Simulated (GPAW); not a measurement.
# Fe3Si (bcc Fe12Si4): moments or none

Wanted: the moments of Fe3Si (bcc Fe12Si4) and the energy gained by spin polarisation.

Method: PBE; plane waves with GPAW's PAW setups, scalar-relativistic, in GPAW 26.7.0.

## 1. The structure

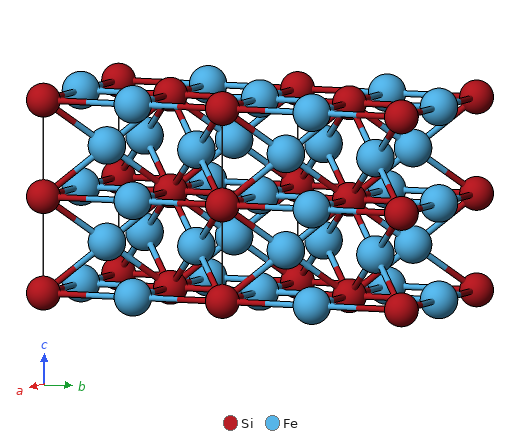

The cell as given, slightly off an axis (silicon red, iron blue). 1×2×1 cells are drawn. Some periodic images of atoms are drawn too.

Coordinates:

```cif
data_structure
_symmetry_space_group_name_H-M 'P 1'
_symmetry_Int_Tables_number 1
_cell_length_a 5.6740
_cell_length_b 5.6740
_cell_length_c 5.6740
_cell_angle_alpha 90.000
_cell_angle_beta 90.000
_cell_angle_gamma 90.000
_cell_volume 182.67
loop_
_atom_site_label
_atom_site_type_symbol
_atom_site_fract_x
_atom_site_fract_y
_atom_site_fract_z
_atom_site_occupancy
Si1 Si 0.00000 0.00000 0.00000 1
Fe2 Fe 0.25000 0.25000 0.25000 1
Si3 Si 0.00000 0.00000 0.50000 1
Fe4 Fe 0.25000 0.25000 0.75000 1
Fe5 Fe 0.00000 0.50000 0.00000 1
Fe6 Fe 0.25000 0.75000 0.25000 1
Fe7 Fe 0.00000 0.50000 0.50000 1
Fe8 Fe 0.25000 0.75000 0.75000 1
Fe9 Fe 0.50000 0.00000 0.00000 1
Fe10 Fe 0.75000 0.25000 0.25000 1
Fe11 Fe 0.50000 0.00000 0.50000 1
Fe12 Fe 0.75000 0.25000 0.75000 1
Si13 Si 0.50000 0.50000 0.00000 1
Fe14 Fe 0.75000 0.75000 0.25000 1
Si15 Si 0.50000 0.50000 0.50000 1
Fe16 Fe 0.75000 0.75000 0.75000 1
```

The cell is a made-up one and need not be a known phase.

## 2. Run 1 (ferro ++++++++++++)

The parallel start comes first: it fits the smallest cell, keeps the most symmetry and shows whether parallel moments form.

File order1.py:

```python
import json
import numpy as np
from ase import Atoms
from ase.parallel import paropen, parprint
from gpaw import GPAW

atoms = Atoms(['Si', 'Fe', 'Si', 'Fe', 'Fe', 'Fe', 'Fe', 'Fe', 'Fe', 'Fe', 'Fe', 'Fe', 'Si', 'Fe', 'Si', 'Fe'],
    cell=[[5.674, 0.0, 0.0],
         [0.0, 5.674, 0.0],
         [0.0, 0.0, 5.674]],
    scaled_positions=[[0.0, 0.0, 0.0],
         [0.25, 0.25, 0.25],
         [0.0, 0.0, 0.5],
         [0.25, 0.25, 0.75],
         [0.0, 0.5, 0.0],
         [0.25, 0.75, 0.25],
         [0.0, 0.5, 0.5],
         [0.25, 0.75, 0.75],
         [0.5, 0.0, 0.0],
         [0.75, 0.25, 0.25],
         [0.5, 0.0, 0.5],
         [0.75, 0.25, 0.75],
         [0.5, 0.5, 0.0],
         [0.75, 0.75, 0.25],
         [0.5, 0.5, 0.5],
         [0.75, 0.75, 0.75]],
    pbc=True,
    magmoms=[0.0, 2.4, 0.0, 2.4, 2.4, 2.4, 2.4, 2.4, 2.4, 2.4, 2.4, 2.4, 0.0, 2.4, 0.0, 2.4])
atoms.calc = GPAW(mode={'name': 'pw', 'ecut': 450},
    xc='PBE',
    kpts={'size': (7, 7, 7), 'gamma': True},
    occupations={'name': 'fermi-dirac', 'width': 0.05},
    convergence={'density': 1e-05, 'energy': 1e-05},
    maxiter=200,
    mixer={'name': 'pulay', 'beta': 0.04, 'nmaxold': 8, 'weight': 100},
    symmetry={'tolerance': 1e-4},
    txt='order1.txt')
e = atoms.get_potential_energy(force_consistent=True)
res = {'free_energy': e, 'energy_sigma0': atoms.get_potential_energy(), 'fermi_energy': atoms.calc.get_fermi_level()}
res['moments'] = atoms.get_magnetic_moments().tolist()
res['total'] = atoms.get_magnetic_moment()
parprint('site moments (muB):', np.round(res['moments'], 3))
parprint(f"total moment: {res['total']:.3f} muB")
parprint(f'free energy: {e:.6f} eV')
atoms.calc.write('order1.gpw')
with paropen('results.json', 'w') as f:
    json.dump(res, f)
```

Launch:

```
$ OMP_NUM_THREADS=1 mpirun -n 4 gpaw python order1.py > order1.log
```

Numbers of over 12 decimals in the logs are rounded to 6 here.

Output:

```text
site moments (muB): [-0.063  1.065 -0.063  1.065  2.439  1.065  2.439  1.065  2.439  1.065
  2.439  1.065 -0.063  1.065 -0.063  1.065]
total moment: 17.532 muB
free energy: -133.354199 eV

--- order1.txt ---
Input parameters:
  mode=PW(ecut=450),
  convergence={'density': 1e-05, 'energy': 1e-05},
  kpts=MonkhorstPack(size=(7, 7, 7), gamma=True),
  maxiter=200,
  mixer=Pulay(name='pulay', nmaxold=8, beta=0.04, weight=100, sigma=0.015, g_ss=None),
  occupations=Occupations(name='fermi-dirac', width=0.05),
  symmetry=Symmetry(tolerance=0.0001),
  xc=XC(name='PBE')

Diagonalizing LCAO Hamiltonian
Converting LCAO to pw mode
    .-------------.
   /|             |
  / |  Fe     Fe  |
 *  |             |
 |  |Fe     Fe    |
 |Fe|    Si       |
 |  |  Fe     Fe  |
 Si .Fe-Fe--Fe----.
 | /             /
 |/e     Si     /
 Si-----Fe-----*

Atoms  # Å, Bohr magnetons
|    | symbol |        x |        y |        z |    initial magnetic moments |
|----|--------|----------|----------|----------|-----------------------------|
|  0 |     Si | 0.000000 | 0.000000 | 0.000000 | ( 0.0000,  0.0000,  0.0000) |
|  1 |     Fe | 1.418500 | 1.418500 | 1.418500 | ( 0.0000,  0.0000,  2.4000) |
|  2 |     Si | 0.000000 | 0.000000 | 2.837000 | ( 0.0000,  0.0000,  0.0000) |
|  3 |     Fe | 1.418500 | 1.418500 | 4.255500 | ( 0.0000,  0.0000,  2.4000) |
|  4 |     Fe | 0.000000 | 2.837000 | 0.000000 | ( 0.0000,  0.0000,  2.4000) |
|  5 |     Fe | 1.418500 | 4.255500 | 1.418500 | ( 0.0000,  0.0000,  2.4000) |
|  6 |     Fe | 0.000000 | 2.837000 | 2.837000 | ( 0.0000,  0.0000,  2.4000) |
|  7 |     Fe | 1.418500 | 4.255500 | 4.255500 | ( 0.0000,  0.0000,  2.4000) |
|  8 |     Fe | 2.837000 | 0.000000 | 0.000000 | ( 0.0000,  0.0000,  2.4000) |
|  9 |     Fe | 4.255500 | 1.418500 | 1.418500 | ( 0.0000,  0.0000,  2.4000) |
| 10 |     Fe | 2.837000 | 0.000000 | 2.837000 | ( 0.0000,  0.0000,  2.4000) |
| 11 |     Fe | 4.255500 | 1.418500 | 4.255500 | ( 0.0000,  0.0000,  2.4000) |
| 12 |     Si | 2.837000 | 2.837000 | 0.000000 | ( 0.0000,  0.0000,  0.0000) |
| 13 |     Fe | 4.255500 | 4.255500 | 1.418500 | ( 0.0000,  0.0000,  2.4000) |
| 14 |     Si | 2.837000 | 2.837000 | 2.837000 | ( 0.0000,  0.0000,  0.0000) |
| 15 |     Fe | 4.255500 | 4.255500 | 4.255500 | ( 0.0000,  0.0000,  2.4000) |

Unit cell  # Å
| periodic |        x |        y |        z |  lengths |    angles |
|----------|----------|----------|----------|----------|-----------|
|      yes | 5.674000 | 0.000000 | 0.000000 | 5.674000 | 90.000000 |
|      yes | 0.000000 | 5.674000 | 0.000000 | 5.674000 | 90.000000 |
|      yes | 0.000000 | 0.000000 | 5.674000 | 5.674000 | 90.000000 |

Number of symmetries: 16

BZ-sampling:
  Number of BZ points: 343
  Number of IBZ points: 40

  Monkhorst-Pack size: [7, 7, 7]
  Monkhorst-Pack shift: [0, 0, 0]

K-points  # in reciprocal-cell coordinates
|     |                                coordinates |     weight |
|-----|--------------------------------------------|------------|
|   0 | (  0.00000000,   0.00000000,   0.00000000) | 0.00291545 |
|   1 | (  0.00000000,   0.00000000,   0.14285714) | 0.00583090 |
|   2 | (  0.00000000,   0.00000000,   0.28571429) | 0.00583090 |
|   3 | (  0.00000000,   0.00000000,   0.42857143) | 0.00583090 |
|   4 | (  0.14285714,   0.00000000,   0.00000000) | 0.01166181 |
|   5 | (  0.14285714,   0.00000000,   0.14285714) | 0.02332362 |
|   6 | (  0.14285714,   0.00000000,   0.28571429) | 0.02332362 |
|   7 | (  0.14285714,   0.00000000,   0.42857143) | 0.02332362 |
|   8 | (  0.14285714,   0.14285714,   0.00000000) | 0.01166181 |
|   9 | (  0.14285714,   0.14285714,   0.14285714) | 0.02332362 |
| ... |                                            |            |
|  39 | (  0.42857143,   0.42857143,   0.42857143) | 0.02332362 |

Plane wave coefficients: 3978
Cutoff: 450.000000 eV

Spin-components: 2 (collinear spins)
Bands:           89
Projectors:      92
Spin-degeneracy: 1
Datatype:        complex128

Parallelization:
  kpt:    4
  domain: 1
  band:   1

Density:
  Valence electrons: 112.0
  Components: 2
  Grid points: [28 28 28]
  Charge: 0.0  # |e|

Potential:
  Grid points: [28 28 28]

species:
  Si:
    name:    Silicon
    Z:       14.0
    valence: 4
    core:    10
    charge:  0.0  # [|e|]
    compensation charges:
      type: gauss
      rc: 0.33  # [Å]
      lmax: 2
    cutoffs:
      filter: 1.86  # [Å]
      core: 2.06  # [Å]
    projectors
    | kind |    occ | energy [eV] | rcut [Å] |
    |------|--------|-------------|----------|
    |   3s |  2.000 |     -10.812 |    1.058 |
    |   3p |  2.000 |      -4.081 |    1.058 |
    |    s |        |      16.399 |    1.058 |
    |    p |        |      23.130 |    1.058 |
    |    d |        |       0.000 |    1.058 |

    Using partial waves for Si as LCAO basis

  Fe:
    name:    Iron
    Z:       26.0
    valence: 8
    core:    18
    charge:  0.0  # [|e|]
    compensation charges:
      type: gauss
      rc: 0.33  # [Å]
      lmax: 2
    cutoffs:
      filter: 2.06  # [Å]
      core: 2.67  # [Å]
    projectors
    | kind |    occ | energy [eV] | rcut [Å] |
    |------|--------|-------------|----------|
    |   4s |  2.000 |      -5.291 |    1.164 |
    |   4p |  0.000 |      -1.326 |    1.058 |
    |   3d |  6.000 |      -7.505 |    1.058 |
    |    s |        |      21.920 |    1.164 |
    |    p |        |      25.885 |    1.058 |
    |    d |        |      19.706 |    1.058 |

    Using partial waves for Fe as LCAO basis

Reference energy: -446978.832200  # eV

eigensolver:
  PPCG
  Converge bands: occupied
  niter=2

density mixing:
  Pulay-Mixer
  Linear mixing parameters: 0.04
  Old densities: 8
  Fourier metric: weight=100, sigma=0.015

occupation numbers:
  Fermi-Dirac:
    width: 0.0500  # eV

poisson solver:
  ecut: 3600.000000  # eV

xc functional:
  name: PBE with 2 nearest neighbor stencil

convergence criteria:
- Maximum integral of absolute [dens]ity change: 1e-05 electrons / valence electron
- Maximum [total energy] change in last 3 cyles: 1e-05 eV / valence electron
- Maximum integral of absolute [eigenst]ate change: 4e-08 eV^2 / valence electron
maximum number of iterations: 200

SCF iterations
|iter     |      energy | eigst |  dens |  magmom |
|---------|-------------|-------|-------|---------|
|iter:   1|       0s | -131.060396 | +0.62 |       | +28.8561|
|iter:   2|      14s | -131.632657 | -0.96 | -1.01 | +28.6613|
|iter:   3|      27s | -131.631151 | -1.92 | -1.04 | +28.3371|
|iter:   4|      41s | -132.014406 | -1.42 | -1.07 | +26.4907|
|iter:   5|      54s | -132.160559 | -2.45 | -1.24 | +26.1385|
|iter:   6|      68s | -132.603738 | -2.59 | -1.27 | +24.7988|
|iter:   7|      82s | -133.047590 | -2.13 | -1.40 | +22.3473|
|iter:   8|      95s | -133.045261 | -2.96 | -1.67 | +22.1906|
|iter:   9|     109s | -133.115215 | -2.80 | -1.75 | +21.0345|
|iter:  10|     123s | -133.123628 | -3.82 | -1.76 | +21.0295|
[... 26 iterations left out ...]
|iter:  37|     436s | -133.295553c| -7.75c| -4.82 | +17.5325|
|iter:  38|     443s | -133.295553c| -8.55c| -4.70 | +17.5324|
|iter:  39|     450s | -133.295552c| -7.96c| -4.71 | +17.5322|
|iter:  40|     456s | -133.295551c| -8.30c| -4.90 | +17.5325|
|iter:  41|     463s | -133.295551c| -8.82c| -4.98 | +17.5324|
|iter:  42|     469s | -133.295551c| -9.20c| -4.98 | +17.5322|
|iter:  43|     476s | -133.295551c| -9.42c| -4.96 | +17.5325|
|iter:  44|     482s | -133.295551c| -9.47c| -4.98 | +17.5325|
|iter:  45|     489s | -133.295551c| -8.95c| -4.96 | +17.5326|
|iter:  46|     495s | -133.295551c| -8.62c| -5.05c| +17.5323|

Converged in 46 steps
Energy contributions relative to reference atoms: (reference = -446978.832200)

Energy contributions:
  Kinetic:          73.460554
  Coulomb:         -56.342945
  Zero:              2.020230
  External:          0.000000
  Xc:             -152.374742
  Entropy:          -0.117296
  Spinorbit:         0.000000
  ----------------------------
  Free energy:    -133.354199
  Extrapolated:   -133.295551

dipole moment: (-52.383199, -52.383199, -52.383199)  # |e|*Ang

Total magnetic moment: (0.000000, 0.000000, 17.532313)

Local magnetic moments
|        x |        y |         z |
|----------|----------|-----------|
| 0.000000 | 0.000000 | -0.062815 |  # Si   0
| 0.000000 | 0.000000 |  1.065231 |  # Fe   1
| 0.000000 | 0.000000 | -0.062815 |  # Si   2
| 0.000000 | 0.000000 |  1.065231 |  # Fe   3
| 0.000000 | 0.000000 |  2.438794 |  # Fe   4
| 0.000000 | 0.000000 |  1.065231 |  # Fe   5
| 0.000000 | 0.000000 |  2.438794 |  # Fe   6
| 0.000000 | 0.000000 |  1.065231 |  # Fe   7
| 0.000000 | 0.000000 |  2.438794 |  # Fe   8
| 0.000000 | 0.000000 |  1.065231 |  # Fe   9
| 0.000000 | 0.000000 |  2.438794 |  # Fe  10
| 0.000000 | 0.000000 |  1.065231 |  # Fe  11
| 0.000000 | 0.000000 | -0.062815 |  # Si  12
| 0.000000 | 0.000000 |  1.065231 |  # Fe  13
| 0.000000 | 0.000000 | -0.062815 |  # Si  14
| 0.000000 | 0.000000 |  1.065231 |  # Fe  15

Fermi level: 10.706
Eigenvalues  # (at kpt = [0.000, 0.000, 0.000])
| band index |      eig [eV] | occ [0-1] |      eig [eV] | occ [0-1] |
|------------|---------------|-----------|---------------|-----------|
|          0 |        -0.938 |     1.000 |        -0.980 |     1.000 |
|        ... |               |           |               |           |
|         49 |         9.328 |     1.000 |        10.887 |     0.026 |
|         50 |         9.340 |     1.000 |        10.978 |     0.004 |
|         51 |         9.454 |     1.000 |        11.046 |     0.001 |
|         52 |         9.487 |     1.000 |        11.085 |     0.001 |
|         53 |         9.735 |     1.000 |        11.221 |     0.000 |
|         54 |         9.735 |     1.000 |        11.805 |     0.000 |
|         55 |        10.126 |     1.000 |        11.878 |     0.000 |
|         56 |        10.141 |     1.000 |        11.899 |     0.000 |
|         57 |        10.181 |     1.000 |        11.934 |     0.000 |
|         58 |        10.390 |     0.998 |        11.934 |     0.000 |
|         59 |        10.390 |     0.998 |        11.961 |     0.000 |
|         60 |        10.465 |     0.992 |        11.977 |     0.000 |
|         61 |        10.487 |     0.988 |        12.009 |     0.000 |
|         62 |        10.507 |     0.982 |        12.052 |     0.000 |
|         63 |        10.512 |     0.980 |        12.052 |     0.000 |
|        ... |               |           |               |           |
|         88 |        17.734 |     0.000 |        17.829 |     0.000 |

No gap
No difference between direct/indirect transitions
```

It took 8.7 min on 4 MPI ranks of Arm Neoverse V2, shared host; peak memory 1.4 GiB; 35 min of CPU time.

Spin moment in the augmentation sphere by atom:

```
atom  spin moment in the augmentation sphere (μB)
 Si1                                        -0.06
 Fe2                                         1.07
 Si3                                        -0.06
 Fe4                                         1.07
 Fe5                                         2.44
 Fe6                                         1.07
 Fe7                                         2.44
 Fe8                                         1.07
 Fe9                                         2.44
Fe10                                         1.07
Fe11                                         2.44
Fe12                                         1.07
Si13                                        -0.06
Fe14                                         1.07
Si15                                        -0.06
Fe16                                         1.07
```

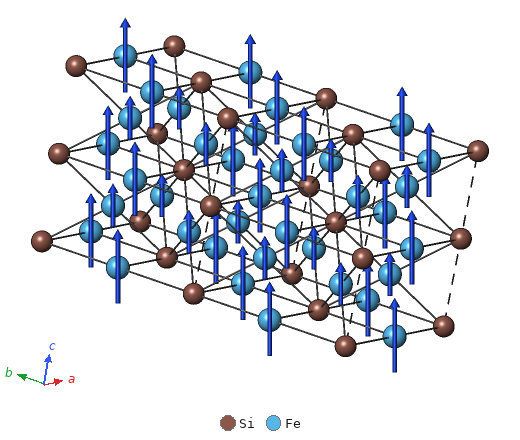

Spin moment in the augmentation sphere as arrows, the longest 2.44 μB. Up and down stand for the sign. Arrows give size and sign along the axis of quantisation, drawn up and down the page. Each arrow also spans its atom, so small moments look longer than they are. 1×2×1 cells are drawn. Some periodic images of atoms are drawn too.

Numbers from this step:

* magnetization: 17.53 μB
* final state: ferromagnetic

After 46 cycles the largest moment stands at 2.44 μB.

(Continued in part 2 of 2.)

[Logs and program files are shortened in this print: banners, set-up blocks, solver, clock and traceback lines can be left out without a mark of their own.]

[Logs are printed without paths, hosts, clocks, repeated set-up lines and the standing remarks that a program may print on its own settings, such as how far it seeks lower states.]

[Hosts, paths, dates, database ids (printed as entryN), source tags and the programs' standing remarks are cut or masked in the printed files.]

[Where a cell is said to come from a database of computed structures, the database is the Materials Project.]
